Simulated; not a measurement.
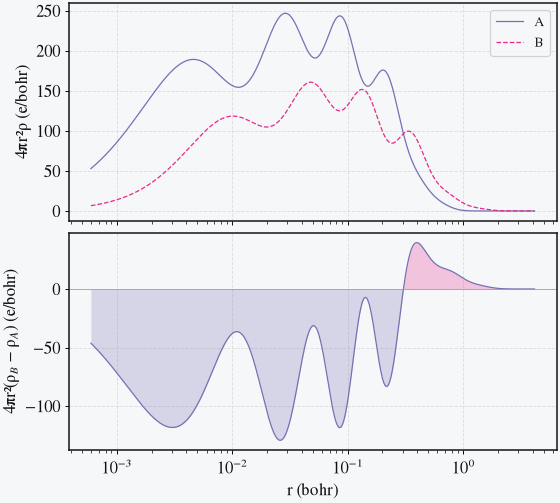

Two nuclei with the same 68 electrons, [Xe] 4f12 6s2 (high spin), were computed: Lv⁴⁸⁺; Po¹⁶⁺. The calculation used the in-house radial solver at this level: scalar-relativistic Kohn-Sham, r2SCAN, spin-polarised, spherical densities, finite nucleus.

The plot shows both radial densities and the radial density of run B less that of run A; on the logarithmic r axis, areas aren't charges.

Assign A and B and describe the change of the density.

A is Lv⁴⁸⁺; B is Po¹⁶⁺. B holds 18 electrons more than A where the difference is positive (most at r = 0.40 bohr) and 18 electrons fewer where it is negative (most at r = 0.026 bohr), with no net change. The larger nuclear charge draws every shell in.

Of two timed runs behind this, the shorter took 0.34 s of wall time and the longer 0.37 s, on one thread (processor not recorded).
